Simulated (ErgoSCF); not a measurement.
# One shape, several levels: BH3S (SMILES BS)

Aim: a comparison of 4 runs (HF/STO-3G, HF/6-31G, HF/def2-SVP, PBE0/def2-SVP) of BH3S. 

Program for the calculation: ErgoSCF 3.8.

2 further runs of the same task are left out: 2 set aside as unsound or not needed.

## (1) The molecule

BH3S has 5 atoms, charge 0, and is taken as a singlet. As SMILES, `BS`. The coordinates come from a PBE0-D4/def2-TZVP relaxation.

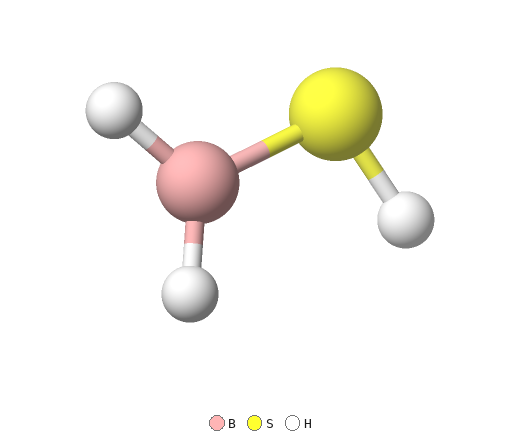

The structure, seen from a chosen angle (boron pink, sulfur yellow, hydrogen white).

## (2) The energy at HF/STO-3G (run 1)

input.ego reads:

```
# HF on BH3S
set_nthreads("env")
molecule_inline
B  -0.74096161 -0.79557470 0.16648487
S  0.30556871 2.33740224 -0.29158474
H  -2.95345296 -1.05144362 0.49926564
H  0.69371846 -2.52769766 0.14021768
H  2.78942473 1.89804092 -0.59261811
EOF
charge = 0
basis = "STO-3G"
tmpdir = "."
scf.use_diagonalization = 1
scf.max_number_of_iterations = 120
scf.output_mulliken_pop = 1
run "HF"
```

The basis set STO-3G is read from a file made from the Basis Set Exchange's data (not shown).

Launch:

```console
ergo < input.ego
```

The program printed:

```text
[...]
INSC SCF_general constructor, number of basis functions: 17
[...]
INSC Energy   1 =       -355.23081241710
[...]
INDE E_LUMO =          0.26427389429
[...]
INSC Energy  15 =       -419.30004587587  ( diff     -0.000000000002444 )
[...]
RESC CONVERGED after  15 iterations.
RESC FINAL ENERGY:       -419.30004587587
[...]
INSC SCF: dipole_moment_x [atomic units] =       0.34284703
INSC SCF: dipole_moment_y [atomic units] =      -0.02213442
INSC SCF: dipole_moment_z [atomic units] =      -0.04540664
[...]
```

Run time: 1.1 s. Hardware: 1 thread of Arm Neoverse V1, shared host; peak memory 0.26 GiB.

## (3) The energy at HF/6-31G (run 2)

input.xyz reads:

```xyz
5

B     -0.392100    -0.421000     0.088100
S      0.161700     1.236900    -0.154300
H     -1.562900    -0.556400     0.264200
H      0.367100    -1.337600     0.074200
H      1.476100     1.004400    -0.313600
```

input.ego reads:

```
# BH3S, HF
set_nthreads(1)
spin_polarization = 0
tmpdir = "."
scf.use_diagonalization = 1
basis = "6-31G"
scf.output_mulliken_pop = 1
scf.max_number_of_iterations = 120
molecule "input.xyz"
run "HF"
```

The basis set 6-31G is read from a file made from the Basis Set Exchange's data (not shown).

Launch:

```console
ergo < input.ego
```

The program printed:

```text
[...]
INSC SCF_general constructor, number of basis functions: 28
[...]
INSC Energy   1 =       -254.65553990082
[...]
INDE E_LUMO =          0.09515107844
[...]
INSC Energy  16 =       -423.90056971019  ( diff     -0.000000000012278 )
[...]
RESC CONVERGED after  16 iterations.
RESC FINAL ENERGY:       -423.90056971019
[...]
INSC SCF: dipole_moment_x [atomic units] =       0.38766590
INSC SCF: dipole_moment_y [atomic units] =      -0.41290342
INSC SCF: dipole_moment_z [atomic units] =      -0.01261681
[...]
```

Wall time 2.4 s (1 thread of Arm Neoverse V1, shared host); peak memory 0.26 GiB.

Run 3 isn't shown in full; the table further down has it.

## (4) A single-point energy at PBE0/def2-SVP (run 4)

input.xyz, as its differences from that of step 3:

```diff
@@ -1,3 +1,3 @@
 5
-
+BH3S
 B     -0.392100    -0.421000     0.088100
```

run.inp reads:

```
set_nthreads(1)
molecule "input.xyz"
scf.output_mulliken_pop = 1
XC.angint = 41
XC.radint = 1e-11
spin_polarization = 0
tmpdir = "."
basis = "def2-SVP"
XC.sparse_mode = 0
scf.use_diagonalization = 1
scf.max_number_of_iterations = 120
run "PBE0"
```

The basis set def2-SVP is read from a file made from the Basis Set Exchange's data (not shown).

Launch:

```console
ergo < run.inp
```

The program printed:

```text
[...]
INDF Weighted mixed functional:
[...]
INSC Energy   1 =       -179.69651247855
[...]
INDE E_LUMO =         -0.04164617065
[...]
INSC Energy  18 =       -424.52798310443  ( diff      0.000000000000114 )
[...]
RESC CONVERGED after  18 iterations.
RESC FINAL ENERGY:       -424.52798310443
[...]
INSC SCF: dipole_moment_x [atomic units] =       0.41097915
INSC SCF: dipole_moment_y [atomic units] =      -0.01532448
INSC SCF: dipole_moment_z [atomic units] =      -0.05554077
[...]
```

Wall time 8.7 s (1 thread of Arm Neoverse V1, shared host); peak memory 0.26 GiB.

## (5) The series

```tsv
run	level	integration grid	radint	energy (Eh)	dipole moment (D)	wall time
1	HF/STO-3G	–	–	-419.300046	0.88	1.1 s
2	HF/6-31G	–	–	-423.900570	1.44	2.4 s
3	HF/def2-SVP	–	–	-423.830001	1.01	6.9 s
4	PBE0/def2-SVP	Turbo	1e-11	-424.527983	1.05	8.7 s
```

## (6) Summary of results

| quantity | value |
| --- | --- |
| run 4: total energy | -424.52798 Eh |
| run 4: dipole moment | 1.05 D |

The dipole moment (its size) runs from 0.88 D (HF/STO-3G) to 1.44 D (HF/6-31G). In run 1 the basis is minimal, so the values are rough. All runs together took 19 s, the longest 8.7 s.
